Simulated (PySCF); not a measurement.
**What a change does: NMR shielding calculation on CH9BOSi2**

System: CH9BOSi2, SMILES BCO[SiH2][SiH3].
Method of the first run: GIAO PBE0/STO-3G NMR shielding, non-relativistic, gas phase (PySCF 2.14.0).

The geometry comes from this level: PBE0-D3(BJ)/def2-SVP. Text and figures count atoms from 1; the logs count them from 0 in places.

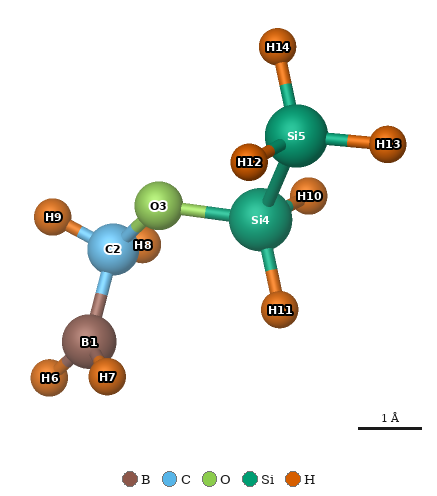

**Figure 1.** The structure as given in the input (ball-and-stick view, seen at a tilt; atoms are numbered from 1 in the order of the input).

The input, the first run:
```
{"job": {"kind": "nmr", "xc": "PBE0", "basis": "STO-3G", "pop": true}, "charge": 0, "multiplicity": 1}
B     -2.661613     0.290106     0.173456
C     -1.570765     1.056859    -0.627128
O     -0.244567     1.031669    -0.151825
Si     0.764687    -0.286653    -0.325405
Si     2.754732     0.253405     0.777295
H     -3.797544     0.333954    -0.240836
H     -2.416836    -0.309592     1.193563
H     -1.632584     0.777338    -1.702937
H     -1.916715     2.114152    -0.629549
H      1.001316    -0.570307    -1.780900
H      0.137875    -1.520004     0.257052
H      2.492686     0.499326     2.228021
H      3.721260    -0.881893     0.647665
H      3.365974     1.477417     0.175418
```

The first line tells a small driver script what to run in PySCF; the rest is the geometry in Å.

Command:
```bash
OMP_NUM_THREADS=1 python <driver script> task.json out
```

Hardware: 1 CPU thread, shared host.

Output (the first run):
```
coarse grid: 12088 points
cycle   1  E = -713.5649991867  dE = -1.922e-01  |g| = 5.143e-01  |ddm| = 4.164e+00
cycle   2  E = -712.5244875836  dE =  1.041e+00  |g| = 1.853e+00  |ddm| = 2.898e+00
cycle   3  E = -713.6548187250  dE = -1.130e+00  |g| = 1.277e-01  |ddm| = 2.520e+00
cycle   4  E = -713.6611181679  dE = -6.299e-03  |g| = 3.725e-02  |ddm| = 2.865e-01
cycle   5  E = -713.6616451670  dE = -5.270e-04  |g| = 4.887e-03  |ddm| = 6.373e-02
cycle   6  E = -713.6616535636  dE = -8.397e-06  |g| = 1.801e-03  |ddm| = 1.008e-02
final grid: 105824 points
cycle   7  E = -713.6208734472  dE = -3.182e-06  |g| = 3.514e-03  |ddm| = 1.200e-02
cycle   8  E = -713.6208729867  dE =  4.605e-07  |g| = 3.728e-03  |ddm| = 1.021e-02
cycle   9  E = -713.6208774109  dE = -4.424e-06  |g| = 1.662e-04  |ddm| = 5.406e-03
cycle  10  E = -713.6208774219  dE = -1.104e-08  |g| = 1.743e-05  |ddm| = 2.923e-04
cycle  11  E = -713.6208774223  dE = -3.524e-10  |g| = 8.167e-06  |ddm| = 7.807e-05
converged SCF energy = -713.6208774223

GIAO shielding tensors (ppm)
atom      isotropic    diamagn.    paramagn.     s11        s22        s33       span
  0 B       31.763     196.392    -164.629    -63.132      1.212    157.208    220.339
  1 C      177.599     243.392     -65.793    150.346    169.203    213.248     62.902
  2 O      430.549     379.342      51.207    341.231    440.278    510.137    168.906
  3 Si     541.718     871.256    -329.538    470.500    513.161    641.493    170.992
  4 Si     607.274     869.798    -262.524    601.445    606.291    614.086     12.642
  5 H       24.834      29.736      -4.901     17.527     28.078     28.898     11.371
  6 H       24.748      31.849      -7.101     16.058     27.903     30.281     14.223
  7 H       30.417      30.558      -0.141     25.558     29.153     36.539     10.981
  8 H       30.078      28.576       1.503     25.039     28.150     37.047     12.008
  9 H       30.471      32.981      -2.510     26.352     28.295     36.767     10.415
 10 H       30.416      34.429      -4.013     26.528     28.252     36.466      9.938
 11 H       30.822      31.249      -0.427     26.980     28.590     36.897      9.917
 12 H       30.984      29.815       1.169     27.288     28.130     37.536     10.247
 13 H       30.848      30.362       0.486     26.973     28.607     36.963      9.990
```

The second run used a changed input.

The two runs side by side:

```tsv
quantity	the first run	the second run
outcome	converged	converged
total energy (hartree)	−713.620877	−722.221935
HOMO (eV)	−3.65	−7.86
LUMO (eV)	1.55	−1.58
dipole moment (D)	0.66	0.85
shielding of B1 (ppm)	31.8	6.7
shielding of C2 (ppm)	177.6	105.4
shielding of O3 (ppm)	430.5	315.9
shielding of Si4 (ppm)	541.7	367.7
shielding of Si5 (ppm)	607.3	455.3
shielding of H10 (ppm)	30.5	26.0
shielding of H11 (ppm)	30.4	25.8
SCF iterations	11	12
basis functions	42	283
wall time (shared host)	3.5 s	47 s
```

What was changed in the input?

The change (lines with − go, lines with + come):
```diff
-"basis": "STO-3G"
+"basis": "IGLO-III"
```

The total energy of the second run is 5397.2 kcal/mol lower, which measures the change of settings and not a stability. The HOMO goes from −3.65 to −7.86 eV. The LUMO goes from 1.55 to −1.58 eV. The dipole moment goes from 0.66 to 0.85 D. Of all shieldings, the largest change is that of Si4, by −174.0 ppm. The SCF takes 12 iterations against 11. The basis functions go from 42 to 283.

Output (the second run):
```
coarse grid: 12088 points
cycle   1  E = -722.1340585877  dE =  3.319e-02  |g| = 6.686e-01  |ddm| = 2.471e+00
cycle   2  E = -721.9632051737  dE =  1.709e-01  |g| = 1.156e+00  |ddm| = 1.144e+00
cycle   3  E = -722.2113218563  dE = -2.481e-01  |g| = 8.460e-02  |ddm| = 8.615e-01
cycle   4  E = -722.2125961017  dE = -1.274e-03  |g| = 1.947e-02  |ddm| = 5.302e-02
cycle   5  E = -722.2126770009  dE = -8.090e-05  |g| = 5.944e-03  |ddm| = 1.710e-02
cycle   6  E = -722.2126862028  dE = -9.202e-06  |g| = 1.175e-03  |ddm| = 4.410e-03
final grid: 105824 points
cycle   7  E = -722.2219232675  dE = -6.867e-05  |g| = 8.169e-03  |ddm| = 3.739e-02
cycle   8  E = -722.2219131395  dE =  1.013e-05  |g| = 1.103e-02  |ddm| = 8.143e-03
cycle   9  E = -722.2219351160  dE = -2.198e-05  |g| = 1.357e-03  |ddm| = 4.784e-03
cycle  10  E = -722.2219354434  dE = -3.273e-07  |g| = 3.883e-04  |ddm| = 9.845e-04
cycle  11  E = -722.2219354761  dE = -3.278e-08  |g| = 5.642e-05  |ddm| = 2.336e-04
cycle  12  E = -722.2219354768  dE = -6.421e-10  |g| = 1.153e-05  |ddm| = 4.377e-05
converged SCF energy = -722.2219354768

GIAO shielding tensors (ppm)
atom      isotropic    diamagn.    paramagn.     s11        s22        s33       span
  0 B        6.693     192.511    -185.818    -76.307    -23.780    120.166    196.473
  1 C      105.411     246.892    -141.481     76.847     92.212    147.175     70.329
  2 O      315.937     386.602     -70.665    285.807    320.813    341.192     55.385
  3 Si     367.671     889.659    -521.988    285.886    346.211    470.917    185.031
  4 Si     455.333     888.570    -433.237    453.334    454.330    458.334      5.001
  5 H       23.714      28.618      -4.903     16.911     26.451     27.781     10.871
  6 H       23.372      29.699      -6.327     15.380     26.630     28.108     12.728
  7 H       26.759      28.837      -2.078     22.535     24.433     33.310     10.775
  8 H       26.933      26.756       0.177     21.919     25.299     33.582     11.663
  9 H       26.019      30.309      -4.289     22.957     24.899     30.202      7.245
 10 H       25.810      31.148      -5.338     22.879     24.743     29.809      6.931
 11 H       27.585      28.766      -1.181     24.877     25.672     32.207      7.330
 12 H       27.809      28.385      -0.575     25.254     25.345     32.829      7.576
 13 H       27.619      28.483      -0.864     24.870     25.730     32.256      7.386
```

Hardware for the timed runs behind this: one thread of Arm Neoverse V1. The machines were shared with other jobs.
